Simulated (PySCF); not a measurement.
Run report: C₄H₆B (charge +1), excited-state calculation

C₄H₆B, charge +1, SMILES Bc1c[c+]1C, computed with TDDFT PBE0/def2-SVPD, vertical, gas phase, core orbitals frozen in the response (PySCF 2.14.0).

The geometry comes from this level: GFN2-xTB.

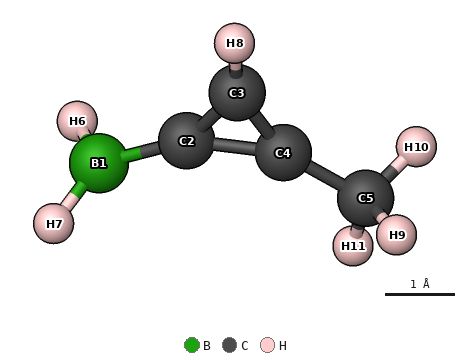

**Figure 1.** The structure (ball-and-stick view, seen at a tilt; atoms are numbered from 1 in the order of the input).

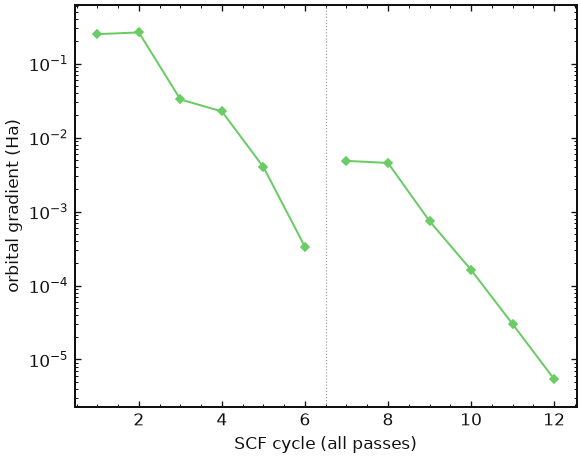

**Figure 2.** Convergence of the self-consistent field: orbital gradient against the SCF cycle. The dotted line marks the change from a coarse to the final integration grid. The first 6 cycles use a coarse grid, the final grid takes over at cycle 7, and the field converges after 12 cycles in all.

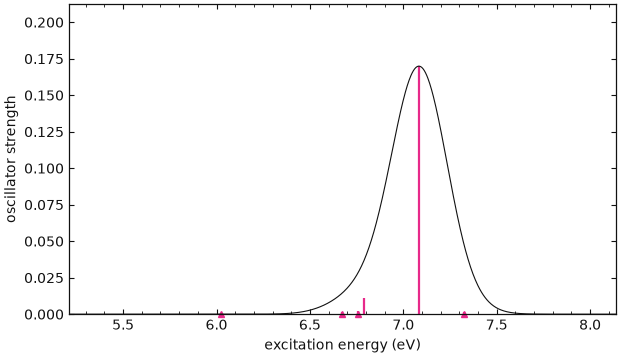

**Figure 3.** Computed excitations as sticks (degenerate states added up, dark ones marked on the axis), with a Gaussian envelope of 0.35 eV full width at half maximum, scaled to the tallest. Of the 6 states the lowest lies at 6.02 eV (f = 0.000); the strongest line is at 7.09 eV, or 175 nm (f = 0.170).

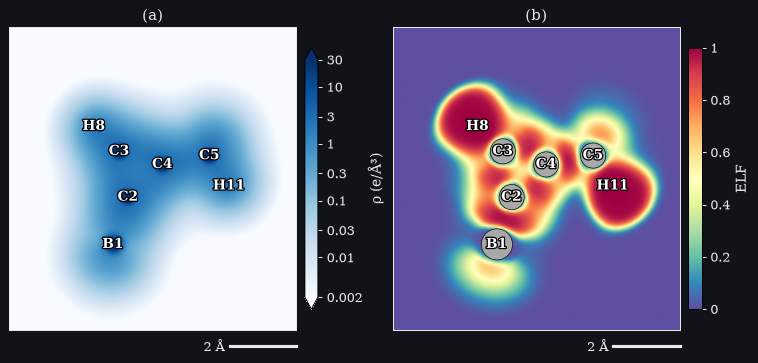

**Figure 4.** (a) total electron density; (b) ELF on the plane of atoms B1, C2 and C4. Grey discs, where drawn, cover atomic cores. Atoms in the plane: B, C and H. C–C (1.36 Å): ρ at the midpoint is about 2.1 e/Å³; the ELF peaks at about 0.85 between the atoms (a multiple bond by its length, whose ELF region spreads away from the axis). C–H (1.07 Å): ρ at the midpoint is about 2.1 e/Å³; the ELF climbs to about 1 towards the hydrogen, as it does in any bond to H; a covalent bond by its length. C–C (1.40 Å): ρ is about 1.9 e/Å³ halfway; the ELF peaks at about 0.85 between the atoms (a shared electron pair).

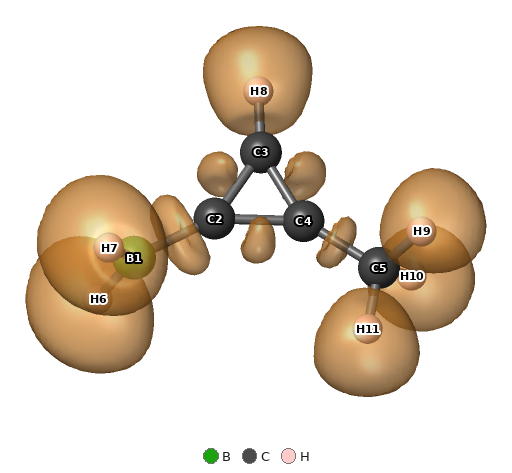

**Figure 5.** Isosurface of the electron localisation function at 0.85 (orange), seen at an oblique angle. Core shells and regions of very low density are left out. The ELF exceeds this value in one region between bonded B–C atoms (shared pairs), four regions between bonded C–C atoms (shared pairs) and six regions around hydrogen nuclei. Values along the shortest contacts: C–C (1.36 Å): the ELF peaks at about 0.85 between the atoms; a multiple bond by its length, whose ELF region spreads away from the axis.

These pictures come from the run below.

### Input file
```
{"job": {"kind": "uv", "xc": "PBE0", "basis": "def2-SVPD", "nstates": 6, "ntriplets": 2}, "charge": 1, "multiplicity": 1}
B      2.159034    -0.476740     0.041591
C      0.871424     0.261008     0.006869
C      0.132085     1.446164    -0.025295
C     -0.553288     0.275470    -0.017835
C     -1.766104    -0.488137    -0.023592
H      2.633397    -0.754926     1.067835
H      2.670189    -0.785920    -0.957712
H      0.176482     2.511101    -0.041417
H     -2.354056    -0.227356    -0.908271
H     -2.378711    -0.197345     0.834641
H     -1.585028    -1.560649    -0.002779
```

The first line tells a small driver script what to run in PySCF; the rest is the geometry in Å.

Launch command:
```bash
OMP_NUM_THREADS=1 python <driver script> task.json out
```

### Log
```
coarse grid: 9152 points
cycle   1  E = -180.1134904351  dE =  9.212e-01  |g| = 2.495e-01  |ddm| = 5.479e+00
cycle   2  E = -180.1154798967  dE = -1.989e-03  |g| = 2.633e-01  |ddm| = 1.093e+00
cycle   3  E = -180.1346026683  dE = -1.912e-02  |g| = 3.271e-02  |ddm| = 4.569e-01
cycle   4  E = -180.1347515402  dE = -1.489e-04  |g| = 2.253e-02  |ddm| = 8.780e-02
cycle   5  E = -180.1348806054  dE = -1.291e-04  |g| = 3.988e-03  |ddm| = 4.481e-02
cycle   6  E = -180.1348848185  dE = -4.213e-06  |g| = 3.332e-04  |ddm| = 7.547e-03
final grid: 88272 points
cycle   7  E = -180.1630003317  dE = -2.248e-05  |g| = 4.837e-03  |ddm| = 5.495e-02
cycle   8  E = -180.1630014550  dE = -1.123e-06  |g| = 4.533e-03  |ddm| = 1.750e-02
cycle   9  E = -180.1630070204  dE = -5.565e-06  |g| = 7.416e-04  |ddm| = 7.444e-03
cycle  10  E = -180.1630071578  dE = -1.374e-07  |g| = 1.626e-04  |ddm| = 1.339e-03
cycle  11  E = -180.1630071643  dE = -6.503e-09  |g| = 3.013e-05  |ddm| = 3.034e-04
cycle  12  E = -180.1630071646  dE = -2.712e-10  |g| = 5.433e-06  |ddm| = 6.868e-05
converged SCF energy = -180.1630071646

Static polarisability (au): isotropic 51.717, principal 36.963 48.935 69.251

Singlet excitations
state   eV       nm        f      main configurations
  1   6.0219    205.9   0.00001   H->L 0.96
  2   6.6700    185.9   0.00116   H-1->L+1 0.80, H-1->L+2 0.14
  3   6.7583    183.5   0.00188   H-1->L+2 0.79, H-1->L+1 0.16
  4   6.7892    182.6   0.01131   H-1->L 0.80, H->L+2 0.09
  5   7.0859    175.0   0.16991   H->L+1 0.80, H-2->L 0.19
  6   7.3263    169.2   0.00167   H-2->L+1 0.87

Triplet excitations (Tamm-Dancoff, eV): 5.2613 5.7679
```

### Summary

```tsv
quantity	value
outcome	converged
total energy	−180.163007 hartree
HOMO	−14.95 eV
LUMO	−7.00 eV
mean polarisability	51.72 a.u.
lowest singlet excitation	6.02 eV
hardware	1 CPU thread, shared host
wall time	11 s
peak memory	0.61 GiB
```

Hardware: one thread of Arm Neoverse V2. The machine was shared with other jobs.
